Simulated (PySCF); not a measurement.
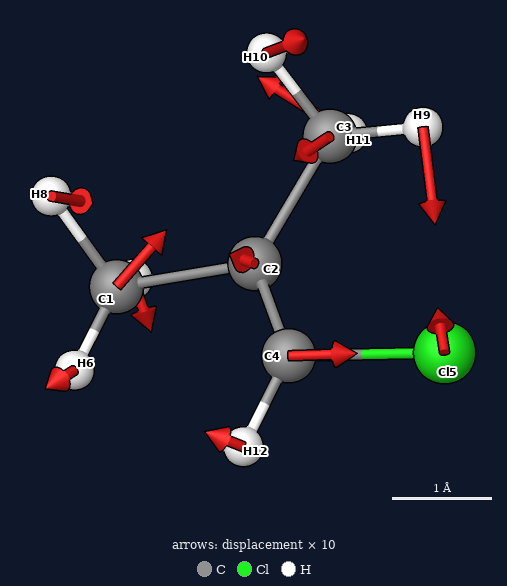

A relaxation of C4H7Cl. The starting structure is drawn; red arrows show the displacements, 10 times their true length. The two geometries are superimposed by the best rigid fit.

A ball-and-stick model, seen at a tilt.

The start comes from MMFF94s. Its atoms were then displaced at random by about 0.03 Å.

Method: PBE0-D3(BJ)/def2-SVP geometry optimisation, gas phase in PySCF. 

### What happened in the run?

After 8 geometry steps the energy has fallen by 21.0 kcal/mol. The largest move after the best rigid fit is that of an H atom, 0.11 Å. By element the largest moves are H 0.11 Å, C 0.08 Å, Cl 0.06 Å. Near-neighbour distances that change, for instance: C–H 0.986 → 1.099 Å, C–Cl 1.825 → 1.730 Å, C–C 1.587 → 1.499 Å, C–C 1.270 → 1.339 Å. Bond angles that change, for instance: C–C–H 131.1° → 122.5°, Cl–C–H 106.5° → 112.8°, H–C–H 113.9° → 108.2°. Cost: 32 s on 1 thread of Intel(R) Xeon(R) Platinum 8375C CPU @ 2.90GHz (shared host).
